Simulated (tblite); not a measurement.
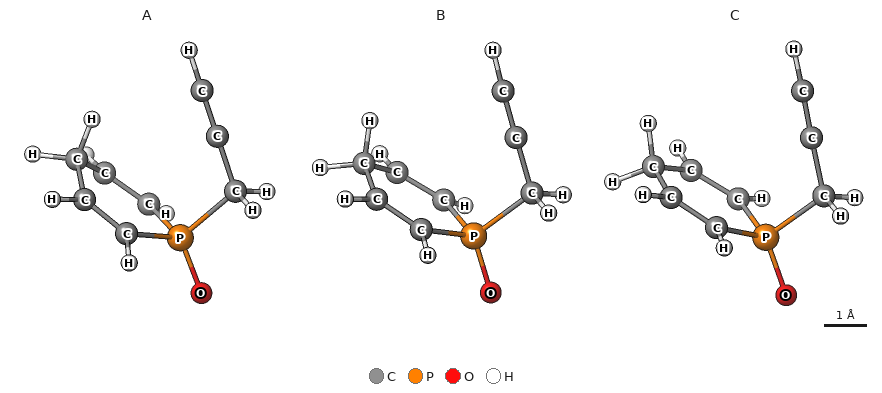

3 geometries from one relaxation of C8H9OP, in shuffled order. The picture is a ball-and-stick view, seen at a tilt.

These are results of tblite 0.8.0, GFN2-xTB geometry optimisation, gas phase, not measurements. 

Q: Order the frames from highest to lowest energy.

A: C, B, A. They are steps 0, 48, 87, at +5.94 kcal/mol, +0.45 kcal/mol relative to the last. After 87 geometry steps the energy has fallen by 5.94 kcal/mol. An H atom moves most after the best rigid fit: 0.80 Å. By element the largest moves are H 0.80 Å, C 0.34 Å, O 0.10 Å, P 0.07 Å. Some distances before and after: O–P 1.520 → 1.468 Å, C–P 1.755 → 1.804 Å, C–C 1.479 → 1.437 Å, C–P 1.830 → 1.853 Å. Among the angles between lasting bonds that change: O–P–C 119.4° → 115.3°, C–C–H 118.6° → 122.0°, C–P–C 103.0° → 106.1°. Groups turn about C–C by about 25°, C–C by about 25°.

Time and hardware: the GFN2-xTB geometry optimisation behind this (19 atoms in its input) took 0.74 s (wall time) on one thread of Intel Xeon Platinum 8488C, with a peak memory of 0.18 GiB. The host was shared, so the time is rough.
